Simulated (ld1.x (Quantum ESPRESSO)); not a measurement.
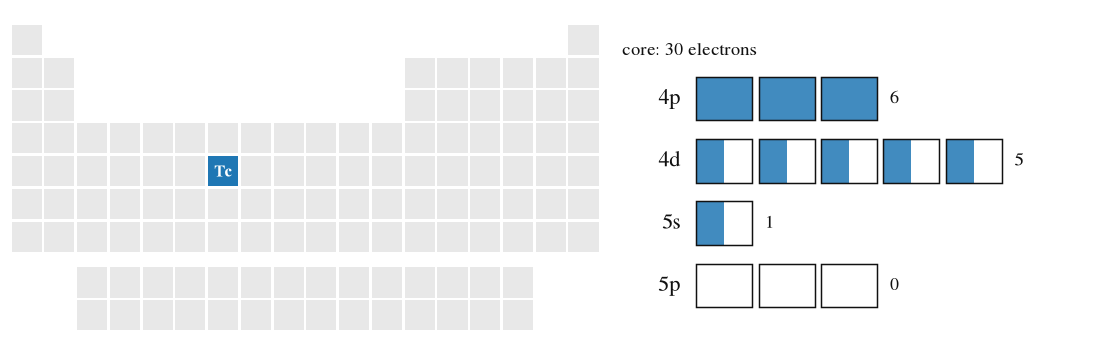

Left, the place of technetium in the periodic table; right, the valence shells of the reference configuration: a box for each of the 2l + 1 orbitals, shaded by the share of the shell that is filled, with the electron count at the right.

# Pseudopotential generation: Tc (part 1 of 2)

- system: technetium (Tc, Z = 43), core [Ar] 3d10 4s2, reference valence 4p6 4d5 5s1 5p0 (an ion of charge +1), valence charge 13.
- method: TM potential, LDA (PZ), scalar-relativistic, made with ld1.x (Quantum ESPRESSO) 7.5

**Log**
```
     Program LD1 v.7.5
     --------------------------- All-electron run ----------------------------

     Tc
     scalar relativistic calculation

     atomic number is 43.00
     dft =PZ   lsd =0 sic =0 latt =0  beta=0.20 tr2=1.0E-14
     Exchange-correlation= PZ
                           (   1   1   0   0   0   0   0)
     mesh =1231 r(mesh) = 100.86670 a.u. xmin = -7.00 dx = 0.01250
     1 Ry =  13.60569312 eV, c = 137.03599908

     n l     nl                  e(Ry)          e(Ha)          e(eV)
     1 0     1S 1( 2.00)     -1532.3087      -766.1544    -20848.1223
     2 0     2S 1( 2.00)      -219.1499      -109.5749     -2981.6860
     2 1     2P 1( 6.00)      -196.3392       -98.1696     -2671.3308
     3 0     3S 1( 2.00)       -38.5929       -19.2965      -525.0838
     3 1     3P 1( 6.00)       -31.1054       -15.5527      -423.2101
     4 0     4S 1( 2.00)        -5.9553        -2.9776       -81.0254
     4 1     4P 1( 6.00)        -3.8986        -1.9493       -53.0426
     3 2     3D 1(10.00)       -18.9476        -9.4738      -257.7950
     4 2     4D 1( 5.00)        -1.0515        -0.5258       -14.3066
     5 0     5S 1( 1.00)        -0.8619        -0.4309       -11.7266
     5 1     5P 1( 0.00)        -0.5208        -0.2604        -7.0859

     final scf error:  8.8E-15 reached in  23 iterations

     Etot =   -8561.894968 Ry,   -4280.947484 Ha, -116490.515486 eV

     Ekin =    8838.369943 Ry,    4419.184971 Ha,  120252.149147 eV
     Encl =  -20619.771699 Ry,  -10309.885849 Ha, -280546.285997 eV
     Eh   =    3466.765114 Ry,    1733.382557 Ha,   47167.742274 eV
     Exc  =    -247.258326 Ry,    -123.629163 Ha,   -3364.120911 eV

     normalization and overlap integrals

     s(1S/1S) =  1.000000  <r> =   0.0343  <r2> =    0.0016  r(max) =   0.0224
     s(2S/2S) =  1.000000  <r> =   0.1498  <r2> =    0.0264  r(max) =   0.1257
     s(2P/2P) =  1.000000  <r> =   0.1304  <r2> =    0.0208  r(max) =   0.1004
     s(3S/3S) =  1.000000  <r> =   0.4162  <r2> =    0.1984  r(max) =   0.3730
     s(3P/3P) =  1.000000  <r> =   0.4169  <r2> =    0.2023  r(max) =   0.3638
     s(4S/4S) =  1.000000  <r> =   1.0566  <r2> =    1.2662  r(max) =   0.9525
     s(4P/4P) =  1.000000  <r> =   1.1714  <r2> =    1.5742  r(max) =   1.0266
     s(3D/3D) =  1.000000  <r> =   0.3993  <r2> =    0.1914  r(max) =   0.3092
     s(4D/4D) =  1.000000  <r> =   1.6753  <r2> =    3.3995  r(max) =   1.2697
     s(5S/5S) =  1.000000  <r> =   3.0055  <r2> =   10.2140  r(max) =   2.6216
     s(5P/5P) =  1.000000  <r> =   3.7659  <r2> =   16.1142  r(max) =   3.2424

     ------------------------ End of All-electron run ------------------------

     --------------------- Generating NC pseudopotential ---------------------

      Generating local potential from pseudized AE potential:
      Matching radius rcloc =   1.0500

      Local pseudo, rcloc= 1.040 Estimated cut-off energy=    22.61 Ry

      Wfc   5S  rcut= 2.432  Using Troullier-Martins method

      Wfc   4P  rcut= 1.093  Using Troullier-Martins method

      Wfc   4D  rcut= 1.335  Using Troullier-Martins method

      Wfc   4F  rcut= 2.557  Using Troullier-Martins method

     ------------------- End of pseudopotential generation -------------------

     --------------------------- All-electron run ----------------------------

     Tc
     scalar relativistic calculation

     atomic number is 43.00
     dft =PZ   lsd =0 sic =0 latt =0  beta=0.20 tr2=1.0E-14
     Exchange-correlation= PZ
                           (   1   1   0   0   0   0   0)
     mesh =1231 r(mesh) = 100.86670 a.u. xmin = -7.00 dx = 0.01250
     1 Ry =  13.60569312 eV, c = 137.03599908

     n l     nl                  e(Ry)          e(Ha)          e(eV)
     1 0     1S 1( 2.00)     -1532.3087      -766.1544    -20848.1223
     2 0     2S 1( 2.00)      -219.1499      -109.5749     -2981.6860
     2 1     2P 1( 6.00)      -196.3392       -98.1696     -2671.3308
     3 0     3S 1( 2.00)       -38.5929       -19.2965      -525.0838
     3 1     3P 1( 6.00)       -31.1054       -15.5527      -423.2101
     4 0     4S 1( 2.00)        -5.9553        -2.9776       -81.0254
     4 1     4P 1( 6.00)        -3.8986        -1.9493       -53.0426
     3 2     3D 1(10.00)       -18.9476        -9.4738      -257.7950
     4 2     4D 1( 5.00)        -1.0515        -0.5258       -14.3066
     5 0     5S 1( 1.00)        -0.8619        -0.4309       -11.7266
     5 1     5P 1( 0.00)        -0.5208        -0.2604        -7.0859

     final scf error:  8.8E-15 reached in  23 iterations

     Etot =   -8561.894968 Ry,   -4280.947484 Ha, -116490.515486 eV

     Ekin =    8838.369943 Ry,    4419.184971 Ha,  120252.149147 eV
     Encl =  -20619.771699 Ry,  -10309.885849 Ha, -280546.285997 eV
     Eh   =    3466.765114 Ry,    1733.382557 Ha,   47167.742274 eV
     Exc  =    -247.258326 Ry,    -123.629163 Ha,   -3364.120911 eV

     normalization and overlap integrals

     s(1S/1S) =  1.000000  <r> =   0.0343  <r2> =    0.0016  r(max) =   0.0224
     s(2S/2S) =  1.000000  <r> =   0.1498  <r2> =    0.0264  r(max) =   0.1257
     s(2P/2P) =  1.000000  <r> =   0.1304  <r2> =    0.0208  r(max) =   0.1004
     s(3S/3S) =  1.000000  <r> =   0.4162  <r2> =    0.1984  r(max) =   0.3730
     s(3P/3P) =  1.000000  <r> =   0.4169  <r2> =    0.2023  r(max) =   0.3638
     s(4S/4S) =  1.000000  <r> =   1.0566  <r2> =    1.2662  r(max) =   0.9525
     s(4P/4P) =  1.000000  <r> =   1.1714  <r2> =    1.5742  r(max) =   1.0266
     s(3D/3D) =  1.000000  <r> =   0.3993  <r2> =    0.1914  r(max) =   0.3092
     s(4D/4D) =  1.000000  <r> =   1.6753  <r2> =    3.3995  r(max) =   1.2697
     s(5S/5S) =  1.000000  <r> =   3.0055  <r2> =   10.2140  r(max) =   2.6216
     s(5P/5P) =  1.000000  <r> =   3.7659  <r2> =   16.1142  r(max) =   3.2424

     ------------------------ End of All-electron run ------------------------

     Computing logarithmic derivative in   2.80827
     Computing logarithmic derivative in   2.80827
     Computing the partial wave expansion
     R is outside the sphere for l=    0 j= 0.00
     R is outside the sphere for l=    1 j= 0.00
     R is outside the sphere for l=    2 j= 0.00
     R is outside the sphere for l=    3 j= 0.00

     ---------------------- Testing the pseudopotential ----------------------

     Tc
     scalar relativistic calculation

     atomic number is 43.00   valence charge is 13.00
     dft =PZ   lsd =0 sic =0 latt =0  beta=0.20 tr2=1.0E-14
     mesh =1231 r(mesh) = 100.86670 xmin = -7.00 dx = 0.01250

     n l     nl             e AE (Ry)        e PS (Ry)    De AE-PS (Ry)
     2 1     4P   1( 6.00)       -3.89856       -3.89861        0.00005
     3 2     4D   1( 5.00)       -1.05152       -1.05150       -0.00002
     1 0     5S   1( 1.00)       -0.86189       -0.86189        0.00000
     3 1     5P   1( 0.00)       -0.52081       -0.52497        0.00417

     eps = 3.3E-15  iter =  6

     Etot =   -8561.894968 Ry,   -4280.947484 Ha, -116490.515486 eV
     Etotps =  -112.265523 Ry,     -56.132762 Ha,   -1527.450260 eV

     Ekin =      48.092840 Ry,      24.046420 Ha,     654.336423 eV
     Encl =    -253.530564 Ry,    -126.765282 Ha,   -3449.459051 eV
     Ehrt =      86.752833 Ry,      43.376416 Ha,    1180.332422 eV
     Ecxc =     -12.868644 Ry,      -6.434322 Ha,    -175.086817 eV
     Epseu=      19.288011 Ry,       9.644006 Ha,     262.426762 eV

     ---------------------- End of pseudopotential test ----------------------
```

**Output of the test run (extracts)**
```
     ---------------------- Testing the pseudopotential ----------------------

     Tc
     scalar relativistic calculation

     atomic number is 43.00   valence charge is 13.00
     dft =PZ   lsd =0 sic =0 latt =0  beta=0.20 tr2=1.0E-14
     mesh =1231 r(mesh) = 100.86670 xmin = -7.00 dx = 0.01250

     n l     nl             e AE (Ry)        e PS (Ry)    De AE-PS (Ry)
     2 1     4P   1( 6.00)       -3.89856       -3.89861        0.00005
     3 2     4D   1( 5.00)       -1.05152       -1.05150       -0.00002
     1 0     5S   1( 1.00)       -0.86189       -0.86189        0.00000
     3 1     5P   1( 0.00)       -0.52081       -0.52497        0.00417

     eps = 2.0E-15  iter =  8

     Etot =   -8561.894968 Ry,   -4280.947484 Ha, -116490.515486 eV
     Etotps =  -112.265524 Ry,     -56.132762 Ha,   -1527.450272 eV

     Ekin =      48.092839 Ry,      24.046419 Ha,     654.336405 eV
     Encl =    -253.530563 Ry,    -126.765281 Ha,   -3449.459036 eV
     Ehrt =      86.752833 Ry,      43.376416 Ha,    1180.332417 eV
     Ecxc =     -12.868644 Ry,      -6.434322 Ha,    -175.086816 eV
     Epseu=      19.288011 Ry,       9.644005 Ha,     262.426757 eV

     ---------------------- End of pseudopotential test ----------------------

     ---------------------- Testing the pseudopotential ----------------------

     Tc
     scalar relativistic calculation

     atomic number is 43.00   valence charge is 13.00
     dft =PZ   lsd =0 sic =0 latt =0  beta=0.20 tr2=1.0E-14
     mesh =1231 r(mesh) = 100.86670 xmin = -7.00 dx = 0.01250

     n l     nl             e AE (Ry)        e PS (Ry)    De AE-PS (Ry)
     2 1     4P   1( 6.00)       -3.33665       -3.34821        0.01156  !
     3 2     4D   1( 5.00)       -0.50064       -0.50740        0.00675  !
     1 0     5S   1( 2.00)       -0.38707       -0.38841        0.00135
     3 1     5P   1( 0.00)       -0.11212       -0.11510        0.00298

     eps = 7.0E-15  iter = 17

     Etot =   -8562.514675 Ry,   -4281.257337 Ha, -116498.947025 eV
     Etotps =  -112.886100 Ry,     -56.443050 Ha,   -1535.893640 eV
     dEtot_ae =      -0.619707 Ry
     dEtot_ps =      -0.620576 Ry,   Delta E=       0.000869 Ry

     Ekin =      47.838763 Ry,      23.919381 Ha,     650.879523 eV
     Encl =    -260.466971 Ry,    -130.233486 Ha,   -3543.833679 eV
     Ehrt =      93.590305 Ry,      46.795153 Ha,    1273.360971 eV
     Ecxc =     -13.232519 Ry,      -6.616260 Ha,    -180.037596 eV
     Epseu=      19.384322 Ry,       9.692161 Ha,     263.737142 eV

     ---------------------- End of pseudopotential test ----------------------

     ---------------------- Testing the pseudopotential ----------------------

     Tc
     scalar relativistic calculation

     atomic number is 43.00   valence charge is 13.00
     dft =PZ   lsd =0 sic =0 latt =0  beta=0.20 tr2=1.0E-14
     mesh =1231 r(mesh) = 100.86670 xmin = -7.00 dx = 0.01250

     n l     nl             e AE (Ry)        e PS (Ry)    De AE-PS (Ry)
     2 1     4P   1( 6.00)       -4.53732       -4.53033       -0.00699  !
     3 2     4D   1( 5.00)       -1.67112       -1.66805       -0.00307
     1 0     5S   1( 0.00)       -1.37655       -1.37655        0.00000
     3 1     5P   1( 0.00)       -0.97324       -0.97982        0.00658  !

     eps = 1.9E-16  iter =  7

     Etot =   -8560.777603 Ry,   -4280.388802 Ha, -116475.312963 eV
     Etotps =  -111.147525 Ry,     -55.573762 Ha,   -1512.239111 eV
     dEtot_ae =       1.117365 Ry
     dEtot_ps =       1.118000 Ry,   Delta E=      -0.000635 Ry

     Ekin =      48.586037 Ry,      24.293019 Ha,     661.046716 eV
     Encl =    -245.589870 Ry,    -122.794935 Ha,   -3341.420410 eV
     Ehrt =      79.504419 Ry,      39.752210 Ha,    1081.712731 eV
     Ecxc =     -12.471209 Ry,      -6.235604 Ha,    -169.679437 eV
     Epseu=      18.823098 Ry,       9.411549 Ha,     256.101289 eV

     ---------------------- End of pseudopotential test ----------------------

     ---------------------- Testing the pseudopotential ----------------------

     Tc
     scalar relativistic calculation

     atomic number is 43.00   valence charge is 13.00
     dft =PZ   lsd =0 sic =0 latt =0  beta=0.20 tr2=1.0E-14
     mesh =1231 r(mesh) = 100.86670 xmin = -7.00 dx = 0.01250

     n l     nl             e AE (Ry)        e PS (Ry)    De AE-PS (Ry)
     2 1     4P   1( 6.00)       -5.54839       -5.54044       -0.00795  !
     3 2     4D   1( 4.00)       -2.59913       -2.59426       -0.00487
     1 0     5S   1( 0.00)       -2.05960       -2.49209        0.43250  !
     3 1     5P   1( 0.00)       -1.57811       -1.58936        0.01125  !

     eps = 7.5E-16  iter =  9

     Etot =   -8558.651465 Ry,   -4279.325732 Ha, -116446.385377 eV
     Etotps =  -109.025254 Ry,     -54.512627 Ha,   -1483.364150 eV
     dEtot_ae =       3.243503 Ry
     dEtot_ps =       3.240270 Ry,   Delta E=       0.003233 Ry

     Ekin =      46.194218 Ry,      23.097109 Ha,     628.504359 eV
     Encl =    -231.589730 Ry,    -115.794865 Ha,   -3150.938803 eV
     Ehrt =      69.001016 Ry,      34.500508 Ha,     938.806651 eV
     Ecxc =     -11.554771 Ry,      -5.777385 Ha,    -157.210664 eV
     Epseu=      18.924013 Ry,       9.462006 Ha,     257.474308 eV

     ---------------------- End of pseudopotential test ----------------------

     ---------------------- Testing the pseudopotential ----------------------

     Tc
     scalar relativistic calculation

     atomic number is 43.00   valence charge is 13.00
     dft =PZ   lsd =0 sic =0 latt =0  beta=0.20 tr2=1.0E-14
     mesh =1231 r(mesh) = 100.86670 xmin = -7.00 dx = 0.01250

     n l     nl             e AE (Ry)        e PS (Ry)    De AE-PS (Ry)
     2 1     4P   1( 6.00)       -3.65636       -3.65064       -0.00573  !
     3 2     4D   1( 6.00)       -0.86306       -0.86179       -0.00127
     1 0     5S   1( 0.00)       -0.77252       -0.77767        0.00515  !
     3 1     5P   1( 0.00)       -0.45470       -0.45834        0.00363

     eps = 3.1E-15  iter = 10

     Etot =   -8562.033350 Ry,   -4281.016675 Ha, -116492.398264 eV
     Etotps =  -112.401141 Ry,     -56.200570 Ha,   -1529.295430 eV
     dEtot_ae =      -0.138382 Ry
     dEtot_ps =      -0.135617 Ry,   Delta E=      -0.002765 Ry

     Ekin =      50.145827 Ry,      25.072914 Ha,     682.268740 eV
     Encl =    -257.469988 Ry,    -128.734994 Ha,   -3503.057643 eV
     Ehrt =      89.440456 Ry,      44.720228 Ha,    1216.899397 eV
     Ecxc =     -13.233736 Ry,      -6.616868 Ha,    -180.054155 eV
     Epseu=      18.716300 Ry,       9.358150 Ha,     254.648230 eV

     ---------------------- End of pseudopotential test ----------------------

     ---------------------- Testing the pseudopotential ----------------------

     Tc
     scalar relativistic calculation

     atomic number is 43.00   valence charge is 13.00
     dft =PZ   lsd =0 sic =0 latt =0  beta=0.20 tr2=1.0E-14
     mesh =1231 r(mesh) = 100.86670 xmin = -7.00 dx = 0.01250

     n l     nl             e AE (Ry)        e PS (Ry)    De AE-PS (Ry)
     2 1     4P   1( 6.00)       -3.53859       -3.52579       -0.01280  !
     3 2     4D   1( 5.00)       -0.68839       -0.68054       -0.00785  !
     1 0     5S   1( 0.00)       -0.51218       -0.50986       -0.00232
     3 1     5P   1( 2.00)       -0.20646       -0.20725        0.00079

     eps = 1.6E-15  iter = 18

     Etot =   -8561.934430 Ry,   -4280.967215 Ha, -116491.052391 eV
     Etotps =  -112.310775 Ry,     -56.155387 Ha,   -1528.065936 eV
     dEtot_ae =      -0.039462 Ry
     dEtot_ps =      -0.045250 Ry,   Delta E=       0.005789 Ry

     Ekin =      49.037054 Ry,      24.518527 Ha,     667.183104 eV
     Encl =    -258.755575 Ry,    -129.377787 Ha,   -3520.548943 eV
     Ehrt =      91.395318 Ry,      45.697659 Ha,    1243.496648 eV
     Ecxc =     -13.063457 Ry,      -6.531728 Ha,    -177.737384 eV
     Epseu=      19.075885 Ry,       9.537943 Ha,     259.540640 eV

     ---------------------- End of pseudopotential test ----------------------

     ---------------------- Testing the pseudopotential ----------------------

     Tc
     scalar relativistic calculation

     atomic number is 43.00   valence charge is 13.00
     dft =PZ   lsd =0 sic =0 latt =0  beta=0.20 tr2=1.0E-14
     mesh =1231 r(mesh) = 100.86670 xmin = -7.00 dx = 0.01250

     n l     nl             e AE (Ry)        e PS (Ry)    De AE-PS (Ry)
     2 1     4P   1( 6.00)       -4.16312       -1.65939       -2.50373  !
     3 2     4D   1( 4.00)       -1.25868       -0.11744       -1.14124  !
     1 0     5S   1( 2.00)       -0.95028       -1.13099        0.18071  !
     3 1     5P   1( 0.00)       -0.58152       -0.58152        0.00000

     eps = 7.9E-16  iter = 22

     Etot =   -8561.647330 Ry,   -4280.823665 Ha, -116487.146204 eV
     Etotps =   -12.688094 Ry,      -6.344047 Ha,    -172.630307 eV
     dEtot_ae =       0.247638 Ry
     dEtot_ps =      99.577431 Ry,   Delta E=     -99.329793 Ry

     Ekin =     -12.688094 Ry,      -6.344047 Ha,    -172.630307 eV
     Encl =       0.000000 Ry,       0.000000 Ha,       0.000000 eV
     Ehrt =       0.000000 Ry,       0.000000 Ha,       0.000000 eV
     Ecxc =       0.000000 Ry,       0.000000 Ha,       0.000000 eV

     ---------------------- End of pseudopotential test ----------------------

     ---------------------- Testing the pseudopotential ----------------------

     Tc
     scalar relativistic calculation

     atomic number is 43.00   valence charge is 13.00
     dft =PZ   lsd =0 sic =0 latt =0  beta=0.20 tr2=1.0E-14
     mesh =1231 r(mesh) = 100.86670 xmin = -7.00 dx = 0.01250

     n l     nl             e AE (Ry)        e PS (Ry)    De AE-PS (Ry)
     2 1     4P   1( 6.00)       -3.44364       -3.44242       -0.00122
     3 2     4D   1( 5.00)       -0.60069       -0.59955       -0.00114
     1 0     5S   1( 1.00)       -0.45535       -0.45435       -0.00100
     3 1     5P   1( 1.00)       -0.16514       -0.16670        0.00156

     eps = 4.3E-15  iter = 13

     Etot =   -8562.232496 Ry,   -4281.116248 Ha, -116495.107792 eV
     Etotps =  -112.605980 Ry,     -56.302990 Ha,   -1532.082402 eV
     dEtot_ae =      -0.337528 Ry
     dEtot_ps =      -0.340455 Ry,   Delta E=       0.002927 Ry

     Ekin =      48.373611 Ry,      24.186806 Ha,     658.156508 eV
     Encl =    -259.521097 Ry,    -129.760549 Ha,   -3530.964408 eV
     Ehrt =      92.411853 Ry,      46.205926 Ha,    1257.327309 eV
     Ecxc =     -13.138935 Ry,      -6.569467 Ha,    -178.764316 eV
     Epseu=      19.268589 Ry,       9.634294 Ha,     262.162505 eV

     ---------------------- End of pseudopotential test ----------------------

     ---------------------- Testing the pseudopotential ----------------------

     Tc
     scalar relativistic calculation

     atomic number is 43.00   valence charge is 13.00
     dft =PZ   lsd =1 sic =0 latt =0  beta=0.20 tr2=1.0E-14
     mesh =1231 r(mesh) = 100.86670 xmin = -7.00 dx = 0.01250

     n l     nl             e AE (Ry)        e PS (Ry)    De AE-PS (Ry)
     2 1     4P   1( 3.00)       -3.97028       -4.62645        0.65617  !
     3 2     4D   1( 5.00)       -1.12925       -1.75758        0.62833  !
     1 0     5S   1( 1.00)       -0.91355       -0.92308        0.00954  !
     3 1     5P   1( 0.00)       -0.55545       -0.40581       -0.14964  !
     2 1     4P   2( 3.00)       -3.73745       -4.32955        0.59210  !
     3 2     4D   2( 0.00)       -0.87948       -1.14332        0.26384  !
     1 0     5S   2( 0.00)       -0.72434       -0.72434        0.00000
     3 1     5P   2( 0.00)       -0.42000       -0.38393       -0.03607  !

     eps = 6.9E-15  iter = 33

     Etot =   -8562.233036 Ry,   -4281.116518 Ha, -116495.115132 eV
     Etotps =  -112.402203 Ry,     -56.201101 Ha,   -1529.309876 eV
     dEtot_ae =      -0.338068 Ry
     dEtot_ps =      -0.136678 Ry,   Delta E=      -0.201389 Ry

     Ekin =      47.956421 Ry,      23.978211 Ha,     652.480351 eV
     Encl =    -246.209961 Ry,    -123.104980 Ha,   -3349.857169 eV
     Ehrt =      79.853169 Ry,      39.926584 Ha,    1086.457712 eV
     Ecxc =     -12.859078 Ry,      -6.429539 Ha,    -174.956671 eV
     Epseu=      18.857246 Ry,       9.428623 Ha,     256.565901 eV

     ---------------------- End of pseudopotential test ----------------------

     ---------------------- Testing the pseudopotential ----------------------

     Tc
     scalar relativistic calculation

     atomic number is 43.00   valence charge is 13.00
     dft =PZ   lsd =1 sic =0 latt =0  beta=0.20 tr2=1.0E-14
     mesh =1231 r(mesh) = 100.86670 xmin = -7.00 dx = 0.01250

     n l     nl             e AE (Ry)        e PS (Ry)    De AE-PS (Ry)
     2 1     4P   1( 3.00)       -3.40910       -3.99525        0.58615  !
     3 2     4D   1( 5.00)       -0.57428       -1.13388        0.55961  !
     1 0     5S   1( 1.00)       -0.42062       -0.62526        0.20464  !
     3 1     5P   1( 0.00)       -0.12769       -0.15482        0.02713  !
     2 1     4P   2( 3.00)       -3.18921       -3.71273        0.52353  !
     3 2     4D   2( 0.00)       -0.36627       -0.36627        0.00000
     1 0     5S   2( 1.00)       -0.33565       -0.82756        0.49191  !
     3 1     5P   2( 0.00)       -0.09320       -0.06927       -0.02393  !

     eps = 6.5E-15  iter =157

     Etot =   -8562.771547 Ry,   -4281.385773 Ha, -116502.441949 eV
     Etotps =  -113.159326 Ry,     -56.579663 Ha,   -1539.611061 eV
     dEtot_ae =      -0.876579 Ry
     dEtot_ps =      -0.893802 Ry,   Delta E=       0.017223 Ry

     Ekin =      48.069259 Ry,      24.034630 Ha,     654.015588 eV
     Encl =    -254.157394 Ry,    -127.078697 Ha,   -3457.987503 eV
     Ehrt =      87.035687 Ry,      43.517843 Ha,    1184.180847 eV
     Ecxc =     -13.190853 Ry,      -6.595426 Ha,    -179.470693 eV
     Epseu=      19.083974 Ry,       9.541987 Ha,     259.650700 eV

     ---------------------- End of pseudopotential test ----------------------
```

(Continued in part 2.) Outcome of the run: generated, with a ghost state.

The calculation behind this took 2.2 s on one thread (processor not recorded).
